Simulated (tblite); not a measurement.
# C4H7AlF3N: the cost of one run

Computed with tblite 0.8.0 and PySCF 2.14.0, with density-fitted response routines of our own, on a single molecule in the gas phase. Atoms count from 0, in the outputs and in this text.

## (1) The molecule as given

16 atoms, charge 0, multiplicity 1; geometry from: force field or distance geometry start.

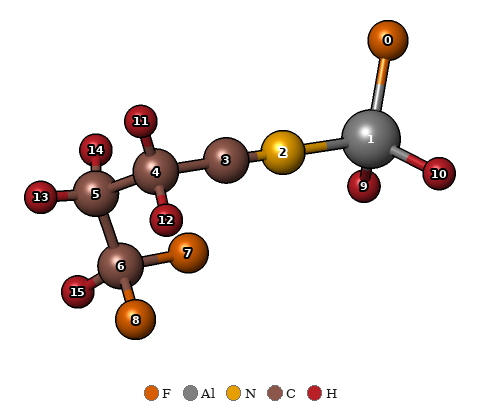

As it starts; fluorine orange, aluminium grey, nitrogen amber, carbon brown, hydrogen red, atoms numbered.

## (2) Geometry optimisation with GFN2-xTB

What the job is given:

```
{"job": {"kind": "relax", "xc": "GFN2-xTB", "basis": "xTB"}, "charge": 0, "multiplicity": 1}
F      4.165600    -0.917800    -0.791400
Al     3.089300    -0.898200     0.665400
N      1.532600     0.046800     0.316500
C      0.534600     0.642100     0.077500
C     -0.711900     1.343900    -0.202400
C     -1.793400     0.349100    -0.491400
C     -1.947500    -0.506700     0.741200
F     -0.732200    -1.128400     0.982700
F     -2.187700     0.301800     1.855300
H      2.667200    -2.365600     1.136300
H      3.853600    -0.187100     1.890200
H     -0.578200     2.103500    -1.012500
H     -0.968200     1.891800     0.754500
H     -2.724200     0.859000    -0.797800
H     -1.404000    -0.316200    -1.299000
H     -2.803200    -1.208900     0.698800
```

Started as:

```sh
OMP_NUM_THREADS=1 python probes_run.py task.json out
```

This one command runs all jobs of the session in turn.

**Question.** How long does this first job take on 1 thread of Intel Xeon Platinum 8375C at 2.90GHz, shared host, and how much memory does it need?

About 1.4 s, with a peak of 0.18 GiB.
